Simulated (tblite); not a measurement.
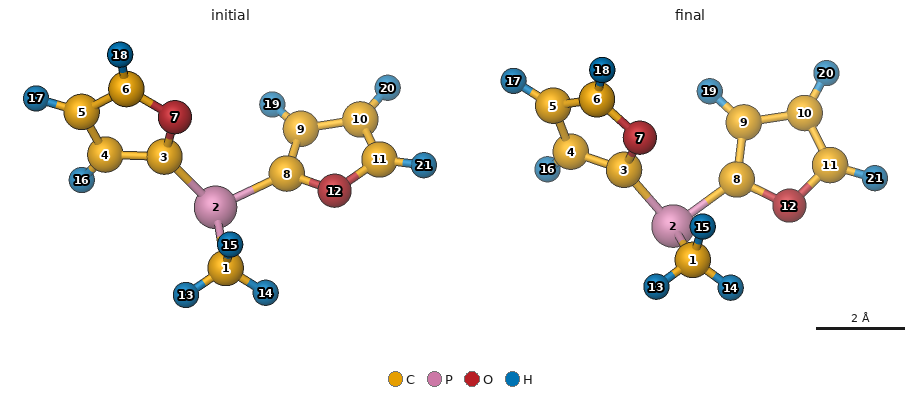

The structure of C$_{9}$H$_{9}$O$_{2}$P before (left) and after (right) a relaxation, at one scale.

Style: ball-and-stick. Shown at a tilt.

These are results of GFN2-xTB geometry optimisation, gas phase in tblite 0.8.0, not measurements. 

### Describe what moved and what it gained.

The atom that moves furthest after the best rigid fit is H19 (1.15 Å). By element the largest moves are H 1.15 Å, C 0.67 Å, O 0.56 Å, P 0.44 Å. Among the contacts that change: C1–H15 1.135 → 1.089 Å, C3–O7 1.315 → 1.353 Å, C1–P2 1.888 → 1.854 Å, C3–C4 1.400 → 1.367 Å. Bond angles that change, for instance: C3–P2–C8 111.8° → 96.3°, O7–C6–H18 128.7° → 117.3°, C1–P2–C8 107.9° → 97.4°. Groups turn about P2–C8 by about 40°, P2–C3 by about 25°. Over 159 geometry steps the energy falls by 0.935 eV. The run took 1.7 s on 1 thread of Arm Neoverse V1, with other jobs on the host.
